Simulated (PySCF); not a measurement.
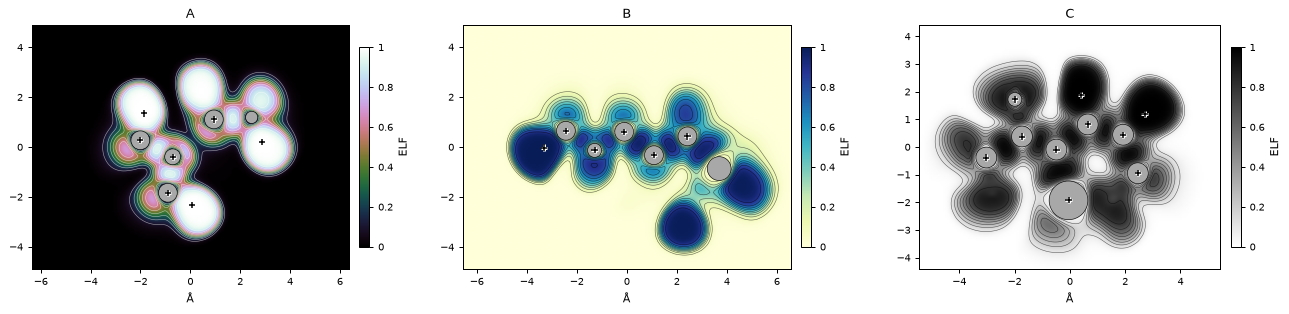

The electron localisation function of 3 systems, each on a plane through atoms (crosses mark nuclei in the plane; grey discs cover the cores).

Theory: PBE0/pcSseg-1, SCF density, gas phase, non-relativistic (PySCF).

System 1: C$_{6}$H$_{14}$OSi (SMILES COC[C@H]1CC[SiH2]C1), the plane of atoms O2, C3 and C4. Geometry: PBE0-D3(BJ)/def2-SVP.

```xyz
22

C     3.4212   -0.1009    0.6577
O     2.0940   -0.5073    0.5658
C     1.3472    0.2310   -0.3562
C    -0.0862   -0.2565   -0.3558
C    -0.7673   -0.1140    1.0112
C    -2.2360   -0.5416    0.8828
Si   -2.7299    0.1224   -0.8268
C    -0.9514    0.4627   -1.4053
H     3.9552   -0.2011   -0.3087
H     3.9220   -0.7380    1.4002
H     3.5116    0.9551    0.9838
H     1.3710    1.3139   -0.1009
H     1.7805    0.1357   -1.3746
H    -0.0589   -1.3347   -0.6024
H    -0.2216   -0.6886    1.7746
H    -0.7118    0.9477    1.3173
H    -2.3155   -1.6419    0.8761
H    -2.8613   -0.1802    1.7126
H    -3.5636    1.3649   -0.7744
H    -3.4556   -0.8807   -1.6681
H    -0.7338    0.1326   -2.4324
H    -0.7646    1.5507   -1.3679
```

System 2: C$_{6}$H$_{18}$BNSi, the plane of atoms C8, N7 and C9. Geometry: GFN2-xTB.

```
atom    x (Å)    y (Å)    z (Å)
   C  -0.0878   1.2094   1.4078
   C  -0.0760   0.0101   0.4747
   C   0.6656   0.1020  -0.8586
   C   2.0827  -0.4644  -0.8664
  Si   3.3401   0.4499   0.2222
   B  -0.5585  -0.7803  -1.4998
   N  -1.3909  -0.3764  -0.1173
   C  -2.2925   0.7423  -0.3498
   C  -2.0918  -1.4247   0.6067
   H  -0.3342   2.1279   0.8808
   H   0.9043   1.3271   1.8362
   H  -0.7948   1.0705   2.2259
   H   0.2878  -0.8604   1.0281
   H   0.7050   1.1411  -1.1983
   H   2.4328  -0.4533  -1.9014
   H   2.0426  -1.5180  -0.5787
   H   4.7047   0.0550  -0.1349
   H   3.1340   0.1267   1.6419
   H   3.2057   1.9014   0.0629
   H  -0.3766  -1.9535  -1.4935
   H  -1.1229  -0.3751  -2.4604
   H  -1.7668   1.5286  -0.8835
   H  -2.6955   1.1396   0.5857
   H  -3.1182   0.4030  -0.9747
   H  -1.4429  -2.2913   0.7121
   H  -2.9750  -1.7281   0.0454
   H  -2.4008  -1.0825   1.5992
```

System 3: C$_{6}$H$_{8}$F$_{2}$OSi (SMILES FC/C(F)=C1/C=CCO[SiH2]1), the plane of atoms C2, C3 and C5. Geometry: GFN2-xTB.

```xyz
18

F     2.7110   -1.1747    0.5999
C     2.8889    0.0260   -0.0319
C     1.6108    0.7970   -0.1428
F     1.8865    2.1103   -0.3975
C     0.3604    0.3552   -0.0370
C    -0.7590    1.2724   -0.1572
C    -2.0430    0.9182   -0.1259
C    -2.5992   -0.4626    0.0076
O    -1.6788   -1.5057   -0.1138
Si   -0.1042   -1.4475    0.2803
H     3.3071   -0.1904   -1.0241
H     3.6194    0.6013    0.5503
H    -0.5122    2.3205   -0.2739
H    -2.8060    1.6806   -0.2065
H    -3.1077   -0.5441    0.9817
H    -3.3602   -0.6178   -0.7696
H     0.1133   -1.7427    1.6970
H     0.4643   -2.3897   -0.6682
```

### Match each panel to its system.

Panel A is system 2, C$_{6}$H$_{18}$BNSi: the plane holds C, N and H. C–N (1.45 Å): the ELF peaks at about 0.95 between the atoms: a covalent bond. Panel B is system 1, C$_{6}$H$_{14}$OSi: the plane holds C, O and H. C–O (1.39 Å): the ELF peaks at about 0.90 between the atoms, as expected for a shared but strongly polarised pair. Panel C is system 3, C$_{6}$H$_{8}$F$_{2}$OSi: the plane holds C, F, Si and H. C–C (1.33 Å): the ELF peaks at about 0.95 between the atoms: a short, multiple covalent bond.

Timing: 3 timed runs behind this (PBE0/pcSseg-1 NMR shielding; inputs of 18 to 27 atoms) took 96 s to 2.5 min of wall time each, on one thread of Arm Neoverse N1. The hosts were shared with other jobs.
